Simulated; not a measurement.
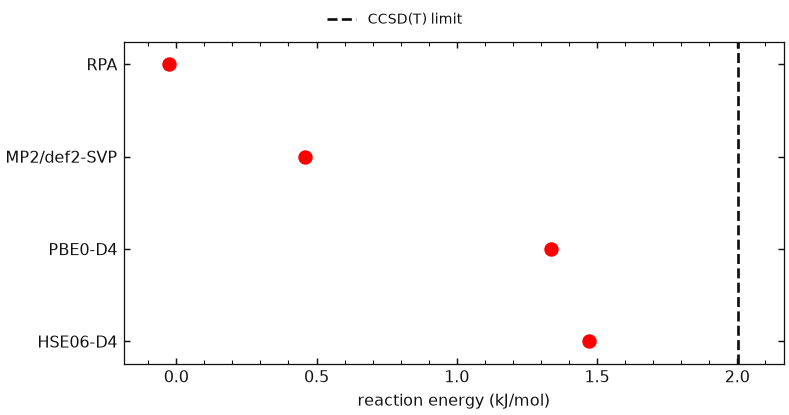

Electronic reaction energy of GeSiH₄BrCl ([Cl][GeH2][SiH2]Br) + HCl (Cl) → GeSiH₄Cl₂ (Cl[SiH2][GeH2][Cl]) + HBr (Br) (SMILES in brackets) at several levels (functionals in def2-TZVPP unless a basis is named), isolated molecules at PBE0-D4 triple-zeta geometries, minima by their frequencies, no zero-point or thermal terms. The line is frozen-core CCSD(T) at the basis limit (MP2 extrapolated from triple and quadruple zeta, plus CCSD(T) less MP2 in a smaller set). RPA holds a correlation term that converges slowly with the basis, so part of the distance to the limit is basis error. The distance of MP2/def2-SVP to the limit includes basis error.

### Which level comes closest to the line (CCSD(T) limit), and which misses most?

Closest HSE06-D4 (1.5 kJ/mol), against 2.0 kJ/mol; farthest RPA (0.0 kJ/mol).

### Give the values.

```csv
level,kJ/mol,less CCSD(T) limit
RPA,0.0,−2.0
MP2/def2-SVP,0.5,−1.5
PBE0-D4,1.3,−0.7
HSE06-D4,1.5,−0.5
CCSD(T) limit,2.0,0.0
```

Note: no scalar relativity up to krypton; outer-core shells are correlated without core-valence functions, which makes the correlated values less sure; one conformer of each flexible molecule.
